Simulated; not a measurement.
Single-point calculation of C$_{8}$H$_{14}$HfO$_{3}$ (charge +1)

System: C$_{8}$H$_{14}$HfO$_{3}$, charge +1, multiplicity 3.
Method: UKS PBE0-DH/ANO-RCC-VTZP.

The geometry comes from this level: PBE0-D4/def2-TZVP.

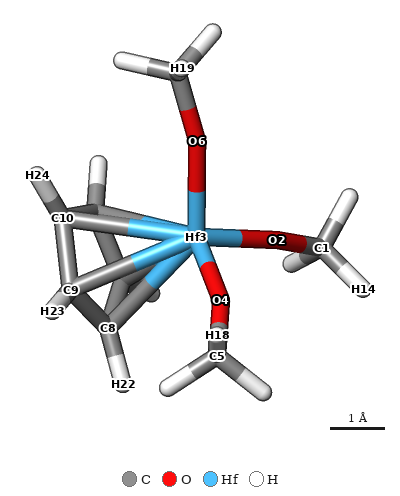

Fig. 1: The structure as given in the input (stick view, seen at a tilt; atoms are numbered from 1 in the order of the input). Sticks mark near contacts. Bond lengths as drawn: C–C 1.41 Å, C–H 1.08 to 1.10 Å, C–Hf 2.53 to 2.54 Å, C–O 1.38 Å and Hf–O 1.93 to 1.94 Å.

**Input file**
```yaml
crystal:
  periodic: [false, false, false]
  atoms:
    - {symbol: C, position_ang: [1.511275, 2.127020, 2.199799]}
    - {symbol: O, position_ang: [0.912275, 1.530163, 1.108937]}
    - {symbol: Hf, position_ang: [0.059222, 0.303374, -0.118172]}
    - {symbol: O, position_ang: [-1.600132, 1.156745, -0.633309]}
    - {symbol: C, position_ang: [-2.948829, 1.364275, -0.844670]}
    - {symbol: O, position_ang: [1.161365, 0.312310, -1.707692]}
    - {symbol: C, position_ang: [1.939491, -0.071182, -2.781348]}
    - {symbol: C, position_ang: [-1.195151, -1.336660, 1.356562]}
    - {symbol: C, position_ang: [-1.240586, -1.873785, 0.048871]}
    - {symbol: C, position_ang: [0.070486, -2.228822, -0.321854]}
    - {symbol: C, position_ang: [0.931499, -1.907248, 0.752246]}
    - {symbol: C, position_ang: [0.145022, -1.366614, 1.792302]}
    - {symbol: H, position_ang: [2.511208, 2.496916, 1.942979]}
    - {symbol: H, position_ang: [0.917830, 2.978318, 2.554864]}
    - {symbol: H, position_ang: [1.619089, 1.421274, 3.035120]}
    - {symbol: H, position_ang: [-3.545223, 0.498104, -0.525054]}
    - {symbol: H, position_ang: [-3.302045, 2.238841, -0.284855]}
    - {symbol: H, position_ang: [-3.155591, 1.539983, -1.907434]}
    - {symbol: H, position_ang: [1.467673, 0.215567, -3.729040]}
    - {symbol: H, position_ang: [2.926252, 0.405755, -2.739232]}
    - {symbol: H, position_ang: [2.093817, -1.159112, -2.798534]}
    - {symbol: H, position_ang: [-2.038630, -0.960460, 1.917315]}
    - {symbol: H, position_ang: [-2.124527, -1.975476, -0.563885]}
    - {symbol: H, position_ang: [0.370764, -2.649908, -1.270211]}
    - {symbol: H, position_ang: [2.002634, -2.048022, 0.771832]}
    - {symbol: H, position_ang: [0.510804, -1.011337, 2.744471]}
basis:
  gaussian: {orbitals: ANO-RCC-VTZP}
total_charge: 1
magnetization: {spin_polarized: true, initial_magnetization: 2}
hamiltonian: {xc: {name: PBE0-DH}}
output: {forces: true}
```

Launch command:
```bash
dft run in.yaml --threads 11 --pin off --events-out ev --progress --plain --max-ram 174080MiB --backend cuda --devices 0, --max-vram 75GiB
```

**What the program printed**
```
Error: a molecule whose nuclei and cores have a total charge of 158 cannot have a net charge of 1 together with 2 unpaired electrons
```

**What the run reported**

```tsv
quantity	value
outcome	refused by the program
hardware	11 CPU threads, shared host
```

**What went wrong**

This input holds a deliberate fault: the charge and multiplicity don't fit the number of electrons. The program refused the input: “a molecule whose nuclei and cores have a total charge of 158 cannot have a net charge of 1 together with 2 unpaired electrons”

Timing: the run behind this (26 atoms in its input) lasted 0.1 s of wall time on one NVIDIA H100 GPU, with 11 threads of AMD EPYC 7R13. The machine was shared, so the time is rough. The program was a development build.
